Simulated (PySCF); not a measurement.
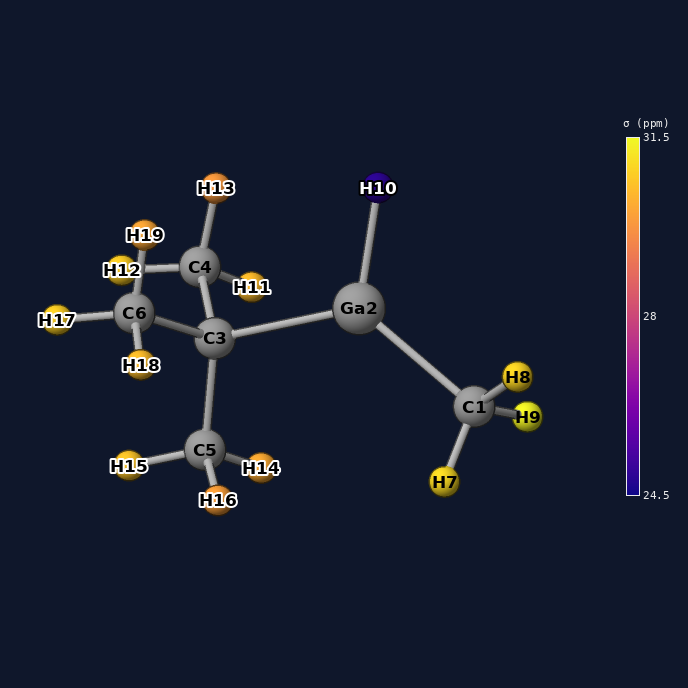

Atoms are coloured by their isotropic NMR shieldings (H only, the others grey). Computed geometry: GFN2-xTB optimisation. No frequency run is at hand to confirm it as a minimum. Method: GIAO PBE0/pcSseg-1 NMR shielding, non-relativistic, gas phase (PySCF 2.14.0).

Which H atom is the most shielded (lowest chemical shift)?

Answer. H9 (31.41 ppm).

Which H atom is the least shielded (highest chemical shift)?

Answer. H10 (24.89 ppm).

How wide is the range of H shifts?

Answer. 6.51 ppm.

List the isotropic NMR shieldings of the H atoms.

```json
{"atom": "H7", "σ (ppm)": "30.98"}
{"atom": "H8", "σ (ppm)": "30.91"}
{"atom": "H9", "σ (ppm)": "31.41"}
{"atom": "H10", "σ (ppm)": "24.89"}
{"atom": "H11", "σ (ppm)": "30.49"}
{"atom": "H12", "σ (ppm)": "30.76"}
{"atom": "H13", "σ (ppm)": "29.84"}
{"atom": "H14", "σ (ppm)": "30.17"}
{"atom": "H15", "σ (ppm)": "30.65"}
{"atom": "H16", "σ (ppm)": "29.96"}
{"atom": "H17", "σ (ppm)": "30.81"}
{"atom": "H18", "σ (ppm)": "30.49"}
{"atom": "H19", "σ (ppm)": "30.10"}
```

The geometry is semi-empirical. Around Ga such bond lengths and angles can be off by a tenth of an ångström or more and by several degrees, and values that hang on the shape move with them.

Cost: the PBE0/pcSseg-1 NMR shielding run behind this (19 atoms in its input) took 32 s of wall time on one thread of Arm Neoverse V2, with a peak memory of 0.86 GiB. The host was shared with other jobs.
